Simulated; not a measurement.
# C5H15AsSi: geometry relaxation (part 2 of 2)

C5H15AsSi; RKS PBE0-D4/def2-TZVP. The geometry: PBE-D4/def2-SVP start.

Geometry of the input (Å):
```
C  -0.8653  -2.6514  -1.4318
C  -0.1571  -1.8781  -0.3193
As 0.6123  -0.1427  -0.9769
Si -1.4836  0.9848  -1.1834
C  1.2128  0.6466  0.7929
C  0.1566  0.7092  1.8940
C  1.8527  2.0120  0.5252
H  -1.7561  -2.1053  -1.8096
H  -1.2169  -3.6409  -1.0721
H  -0.1967  -2.8282  -2.3002
H  0.7101  -2.4527  0.0717
H  -0.8399  -1.6908  0.5351
H  -1.2801  2.4737  -1.0493
H  -2.0613  0.7238  -2.5509
H  -2.5040  0.5452  -0.1593
H  2.0111  -0.0671  1.0987
H  -0.6582  1.4191  1.6377
H  0.6080  1.0639  2.8466
H  -0.3070  -0.2766  2.0975
H  2.6428  1.9552  -0.2510
H  2.3133  2.4195  1.4508
H  1.0974  2.7508  0.1822
```

### Trajectory as extended XYZ, continued
```
22
Properties=species:S:1:pos:R:3:forces:R:3 step=2 energy=-74134.35967
C    -0.8534   -2.6336   -1.4298   -0.0501  -0.0617  -0.0737
C    -0.1564   -1.8758   -0.3113   -0.0119   0.0210   0.0761
As    0.5895   -0.1459   -0.9562    0.0707  -0.0577   0.1441
Si   -1.4708    0.9883   -1.1674   -0.1053   0.0069   0.0113
C     1.2046    0.6345    0.7884    0.0398  -0.0269  -0.0290
C     0.1549    0.7136    1.8825   -0.0442  -0.0032   0.0859
C     1.8358    1.9929    0.5145    0.0496   0.0645  -0.0122
H    -1.7312   -2.0881   -1.8020    0.1320  -0.0787   0.0585
H    -1.2020   -3.6157   -1.0838    0.0494   0.1374  -0.0493
H    -0.1841   -2.7986   -2.2839   -0.0930   0.0288   0.1297
H     0.6970   -2.4497    0.0754   -0.1210   0.1086  -0.0720
H    -0.8416   -1.6962    0.5256    0.0951  -0.0387  -0.1252
H    -1.2778    2.4630   -1.0300    0.0056  -0.0891  -0.0079
H    -2.0414    0.7225   -2.5206    0.0351   0.0163   0.0750
H    -2.4729    0.5440   -0.1501    0.0330   0.0337  -0.0598
H     1.9951   -0.0671    1.0982   -0.1258   0.1045  -0.0552
H    -0.6471    1.4168    1.6193    0.1192  -0.0973   0.0326
H     0.6060    1.0731    2.8197   -0.0630  -0.0475  -0.1297
H    -0.3060   -0.2581    2.0927    0.0574   0.1375  -0.0291
H     2.6181    1.9316   -0.2520   -0.1085   0.0098   0.1059
H     2.2889    2.4010    1.4294   -0.0672  -0.0596  -0.1249
H     1.0855    2.7177    0.1700    0.1031  -0.1085   0.0489
22
Properties=species:S:1:pos:R:3:forces:R:3 step=3 energy=-74134.36446
C    -0.8485   -2.6279   -1.4358    0.0145   0.0211  -0.0008
C    -0.1683   -1.8607   -0.3167    0.0757  -0.0403   0.0236
As    0.5936   -0.1435   -0.9509   -0.1084   0.0270  -0.0153
Si   -1.4827    0.9620   -1.1516    0.0421   0.0738  -0.0499
C     1.2018    0.6385    0.7849    0.0013  -0.0283   0.0073
C     0.1571    0.7228    1.8801    0.0030  -0.0040  -0.0071
C     1.8447    1.9887    0.5155   -0.0132  -0.0134  -0.0103
H    -1.7219   -2.0926   -1.8161   -0.0195   0.0119  -0.0129
H    -1.1917   -3.6062   -1.0901   -0.0040  -0.0151   0.0135
H    -0.1728   -2.7906   -2.2780    0.0140  -0.0022  -0.0190
H     0.6821   -2.4234    0.0760    0.0013  -0.0568   0.0253
H    -0.8586   -1.6853    0.5096   -0.0080   0.0094   0.0167
H    -1.2747    2.4292   -1.0164   -0.0294   0.0297   0.0005
H    -2.0444    0.7007   -2.5034   -0.0116  -0.0033  -0.0140
H    -2.4954    0.5316   -0.1462    0.0179  -0.0227   0.0185
H     1.9822   -0.0664    1.0918    0.0297  -0.0125   0.0236
H    -0.6335    1.4320    1.6208   -0.0183   0.0201  -0.0071
H     0.6103    1.0732    2.8135    0.0114   0.0067   0.0144
H    -0.3125   -0.2399    2.0861   -0.0087  -0.0201   0.0018
H     2.6258    1.9230   -0.2441    0.0173  -0.0019  -0.0170
H     2.2939    2.3898    1.4290    0.0081   0.0034   0.0191
H     1.1042    2.7153    0.1709   -0.0152   0.0176  -0.0109
22
Properties=species:S:1:pos:R:3:forces:R:3 step=4 energy=-74134.36707
C    -0.8440   -2.6305   -1.4327   -0.0011  -0.0058   0.0017
C    -0.1611   -1.8687   -0.3113   -0.0031   0.0157  -0.0130
As    0.5839   -0.1437   -0.9492    0.0023  -0.0070   0.0081
Si   -1.4824    0.9815   -1.1604   -0.0043  -0.0037   0.0068
C     1.1989    0.6342    0.7864    0.0006  -0.0007  -0.0151
C     0.1562    0.7203    1.8836   -0.0001   0.0012  -0.0015
C     1.8403    1.9844    0.5120    0.0007  -0.0014   0.0074
H    -1.7182   -2.0930   -1.8096   -0.0065   0.0046  -0.0034
H    -1.1870   -3.6101   -1.0899   -0.0031  -0.0091   0.0019
H    -0.1698   -2.7901   -2.2773    0.0070  -0.0002  -0.0063
H     0.6892   -2.4351    0.0780    0.0104   0.0009   0.0018
H    -0.8501   -1.6963    0.5171   -0.0067   0.0013   0.0092
H    -1.2851    2.4508   -1.0243    0.0042   0.0025   0.0015
H    -2.0476    0.7180   -2.5109    0.0013  -0.0028  -0.0052
H    -2.4876    0.5429   -0.1503   -0.0052   0.0001   0.0028
H     1.9810   -0.0697    1.0932    0.0079  -0.0068   0.0027
H    -0.6343    1.4307    1.6253   -0.0074   0.0071  -0.0031
H     0.6122    1.0711    2.8160    0.0049   0.0023   0.0066
H    -0.3139   -0.2421    2.0912   -0.0047  -0.0075  -0.0005
H     2.6198    1.9174   -0.2497    0.0052  -0.0029  -0.0055
H     2.2918    2.3876    1.4239    0.0039   0.0052   0.0074
H     1.0984    2.7104    0.1675   -0.0061   0.0072  -0.0043
22
Properties=species:S:1:pos:R:3:forces:R:3 step=5 energy=-74134.36716
C    -0.8389   -2.6359   -1.4346    0.0053   0.0031   0.0019
C    -0.1661   -1.8659   -0.3116   -0.0096  -0.0117  -0.0038
As    0.5782   -0.1418   -0.9501    0.0037   0.0017  -0.0104
Si   -1.4876    0.9856   -1.1559    0.0011  -0.0080   0.0041
C     1.1987    0.6335    0.7839    0.0008   0.0122   0.0054
C     0.1565    0.7210    1.8818    0.0017  -0.0008   0.0006
C     1.8429    1.9833    0.5117   -0.0017  -0.0032  -0.0011
H    -1.7141   -2.1051   -1.8193    0.0025   0.0037   0.0035
H    -1.1783   -3.6166   -1.0902    0.0010   0.0005  -0.0001
H    -0.1581   -2.7943   -2.2746   -0.0009  -0.0012   0.0031
H     0.6841   -2.4279    0.0852   -0.0001   0.0047  -0.0011
H    -0.8609   -1.6932    0.5126    0.0010  -0.0028  -0.0023
H    -1.2845    2.4541   -1.0209   -0.0015   0.0056  -0.0028
H    -2.0550    0.7201   -2.5055    0.0009   0.0025   0.0032
H    -2.4914    0.5509   -0.1424   -0.0017   0.0000  -0.0021
H     1.9800   -0.0723    1.0894   -0.0009  -0.0025   0.0007
H    -0.6313    1.4355    1.6251    0.0007  -0.0011   0.0002
H     0.6141    1.0674    2.8152    0.0008   0.0001   0.0011
H    -0.3174   -0.2406    2.0864   -0.0028   0.0012   0.0010
H     2.6244    1.9155   -0.2483   -0.0008  -0.0018   0.0003
H     2.2925    2.3859    1.4251    0.0014  -0.0018   0.0000
H     1.1029    2.7108    0.1654   -0.0008  -0.0005  -0.0015
22
Properties=species:S:1:pos:R:3:forces:R:3 step=6 energy=-74134.36720
C    -0.8373   -2.6363   -1.4354    0.0006   0.0012   0.0008
C    -0.1657   -1.8663   -0.3123   -0.0016  -0.0013  -0.0020
As    0.5772   -0.1410   -0.9504   -0.0007   0.0009   0.0002
Si   -1.4893    0.9853   -1.1543    0.0008  -0.0024  -0.0007
C     1.1977    0.6338    0.7843    0.0010  -0.0007  -0.0012
C     0.1557    0.7229    1.8822   -0.0010  -0.0001   0.0006
C     1.8441    1.9821    0.5114    0.0012  -0.0004   0.0007
H    -1.7118   -2.1046   -1.8204    0.0012  -0.0004  -0.0006
H    -1.1774   -3.6167   -1.0910   -0.0005   0.0001  -0.0003
H    -0.1560   -2.7954   -2.2747   -0.0003   0.0002   0.0003
H     0.6855   -2.4268    0.0844    0.0013   0.0008   0.0006
H    -0.8608   -1.6946    0.5117    0.0004  -0.0008   0.0007
H    -1.2874    2.4544   -1.0210   -0.0010   0.0010   0.0014
H    -2.0572    0.7202   -2.5035   -0.0003  -0.0004  -0.0003
H    -2.4931    0.5498   -0.1412    0.0000   0.0012   0.0003
H     1.9777   -0.0734    1.0901   -0.0007  -0.0004  -0.0002
H    -0.6302    1.4396    1.6263    0.0002   0.0011  -0.0003
H     0.6143    1.0670    2.8160   -0.0004   0.0003   0.0003
H    -0.3212   -0.2374    2.0858   -0.0002   0.0004   0.0000
H     2.6258    1.9120   -0.2483   -0.0005  -0.0006   0.0001
H     2.2944    2.3844    1.4246    0.0006   0.0007  -0.0003
H     1.1056    2.7107    0.1641   -0.0001  -0.0006  -0.0001
22
Properties=species:S:1:pos:R:3:forces:R:3 step=7 energy=-74134.36722
C    -0.8347   -2.6374   -1.4367   -0.0003   0.0004   0.0013
C    -0.1661   -1.8663   -0.3127    0.0018   0.0004  -0.0008
As    0.5750   -0.1401   -0.9504   -0.0018   0.0022   0.0017
Si   -1.4920    0.9857   -1.1520    0.0003   0.0002  -0.0014
C     1.1968    0.6338    0.7843    0.0002  -0.0029  -0.0012
C     0.1548    0.7253    1.8821   -0.0014   0.0000  -0.0002
C     1.8460    1.9805    0.5110    0.0016   0.0001   0.0007
H    -1.7088   -2.1065   -1.8237    0.0002  -0.0013  -0.0015
H    -1.1747   -3.6180   -1.0926   -0.0008   0.0000  -0.0004
H    -0.1515   -2.7963   -2.2745   -0.0001   0.0004  -0.0004
H     0.6858   -2.4249    0.0851    0.0001  -0.0008   0.0006
H    -0.8626   -1.6960    0.5104    0.0004   0.0003   0.0010
H    -1.2903    2.4550   -1.0193   -0.0003  -0.0005   0.0012
H    -2.0610    0.7204   -2.5008   -0.0005  -0.0006  -0.0007
H    -2.4953    0.5507   -0.1382    0.0008   0.0001   0.0008
H     1.9751   -0.0752    1.0903   -0.0007   0.0003  -0.0002
H    -0.6287    1.4448    1.6266    0.0007   0.0008  -0.0002
H     0.6144    1.0672    2.8163   -0.0009   0.0003  -0.0002
H    -0.3253   -0.2336    2.0849    0.0006   0.0002  -0.0002
H     2.6278    1.9082   -0.2484   -0.0001   0.0001   0.0000
H     2.2969    2.3824    1.4240    0.0001   0.0008  -0.0004
H     1.1092    2.7104    0.1628    0.0001  -0.0005   0.0005
22
Properties=species:S:1:pos:R:3:forces:R:3 step=8 energy=-74134.36723
C    -0.8324   -2.6384   -1.4380   -0.0003   0.0001   0.0012
C    -0.1660   -1.8664   -0.3133    0.0027   0.0016   0.0000
As    0.5729   -0.1390   -0.9504   -0.0004   0.0015   0.0000
Si   -1.4948    0.9858   -1.1498   -0.0002   0.0011  -0.0004
C     1.1959    0.6337    0.7843   -0.0010  -0.0027  -0.0008
C     0.1535    0.7279    1.8815   -0.0007   0.0003  -0.0001
C     1.8484    1.9789    0.5108    0.0009  -0.0003   0.0002
H    -1.7062   -2.1082   -1.8264   -0.0009  -0.0010  -0.0015
H    -1.1723   -3.6190   -1.0941   -0.0008  -0.0003   0.0000
H    -0.1479   -2.7970   -2.2746    0.0003   0.0003  -0.0009
H     0.6866   -2.4235    0.0851   -0.0003  -0.0014   0.0003
H    -0.8632   -1.6974    0.5094   -0.0002   0.0007   0.0011
H    -1.2934    2.4551   -1.0171    0.0000  -0.0010   0.0005
H    -2.0651    0.7202   -2.4979   -0.0003  -0.0005  -0.0006
H    -2.4968    0.5507   -0.1347    0.0007  -0.0005   0.0006
H     1.9723   -0.0771    1.0907   -0.0001   0.0002   0.0000
H    -0.6274    1.4502    1.6258    0.0005   0.0006  -0.0001
H     0.6134    1.0680    2.8162   -0.0008   0.0003   0.0001
H    -0.3300   -0.2295    2.0834    0.0007   0.0000  -0.0002
H     2.6301    1.9044   -0.2483    0.0004   0.0003  -0.0001
H     2.2998    2.3803    1.4239   -0.0001   0.0005   0.0002
H     1.1133    2.7102    0.1620    0.0000   0.0001   0.0004
```

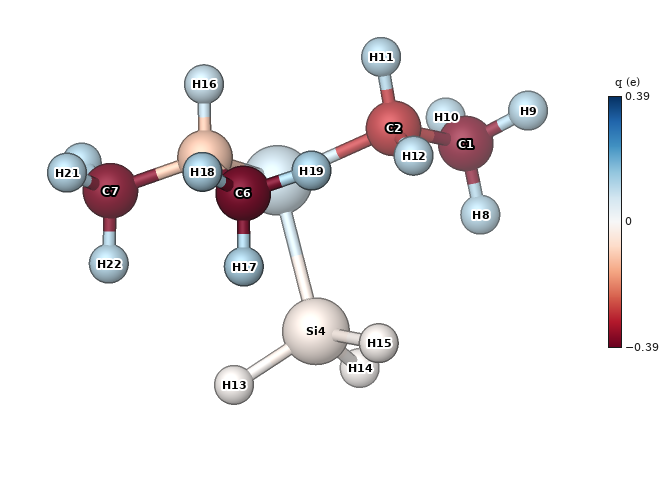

*Mulliken charges, as the colour of each atom (ball-and-stick view, seen at a tilt; atoms are numbered from 1 in the order of the input; Mulliken charges depend strongly on the basis).*

By element: C −0.38 to −0.11, As +0.09, Si −0.04 and H −0.02 to +0.13 e.

### Key numbers

```json
{"quantity": "outcome", "value": "converged"}
{"quantity": "total energy", "value": "−74134.3673 eV"}
{"quantity": "mean-field energy", "value": "−74133.8329 eV"}
{"quantity": "dispersion energy", "value": "−0.5344 eV"}
{"quantity": "SCF solution under orbital rotations", "value": "stable"}
{"quantity": "largest force (length of the vector) at the end", "value": "0.003 eV/Å"}
{"quantity": "dipole moment", "value": "1.45 D"}
{"quantity": "hardware", "value": "4 CPU threads and a GPU, shared host"}
{"quantity": "wall time", "value": "21 s (CPU time 32 s)"}
{"quantity": "peak memory", "value": "1 GiB"}
```

Hardware: one NVIDIA H100 GPU, with 4 threads of AMD EPYC 7R13. The machine and GPU were shared, and the program was a development build.
